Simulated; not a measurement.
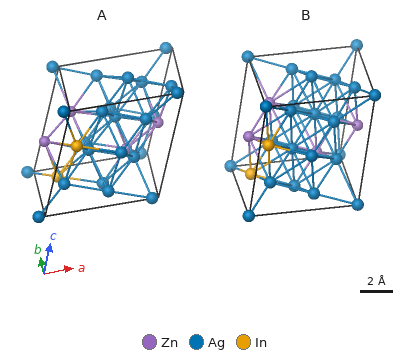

Two geometries of a crystal of Zn3In2Ag15 (a generated structure, set up in P1) (coarse preliminary run), drawn at one scale. One is the start of a relaxation, the other its converged end. The picture is a ball-and-stick view of the cell of the calculation, seen from a free direction.

Level of theory: DFT PBE, scalar-relativistic, plane waves, PAW. Settings: plane-wave cutoff 420 eV; k-point mesh 2 × 2 × 2; occupations gaussian; smearing width 0.1 eV; mesh shifted by (0.5, 0.5, 0.5); no spin polarisation; cell and atoms relaxed; force threshold 0.04 eV/Å; at most 50 steps.

Question: Which one is relaxed?

Answer: Structure A is the relaxed one. Case: elements placed on the bcc lattice with unlike neighbours. Over 7 accepted moves (8 points after the start) the energy falls by 1.129 eV per cell of the calculation. Largest force component: 0.47 eV/Å at the start, 0.03 eV/Å at the end. Pressure: −0.90 GPa at the start and −0.04 GPa at the end. The SCF was repeated once at an unchanged geometry on a basis and grid sized afresh for the cell, which shifted the energy by 2.1 meV per cell of the calculation at most. An Ag atom moves most relative to the cell: 0.53 Å roughly along +a. Largest moves by element: Ag 0.53 Å, Zn 0.50 Å, In 0.43 Å. The volume changes by −2.4 %, with a 7.247 → 7.656 Å (+5.6 %), b 7.247 → 7.082 Å (−2.3 %), c 7.247 → 7.107 Å (−1.9 %), α 80.9° → 84.3°, β 80.9° → 74.5°, γ 80.9° → 75.1°. Among the contacts that change: Ag–Zn 3.288 → 4.267 Å, Ag–Zn 3.347 → 4.253 Å, Ag–Ag 3.233 → 4.136 Å, Ag–In 3.279 → 4.158 Å. The space group stays P1 (No. 1).

Limits of the set-up: the k-point mesh is coarse for a cell with partly filled bands.

Timing: the PBE cell relaxation behind this (20 atoms in its input) took 85 s on 4 threads of Intel Xeon Platinum 8488C (Sapphire Rapids), with a peak memory of 1.8 GiB. The command was `dft run input.yaml --threads 4 --pin off --max-ram 9216MiB --backend cpu --events-out ev --progress --plain --runs-dir out`. The host was shared, and the program was a development build.
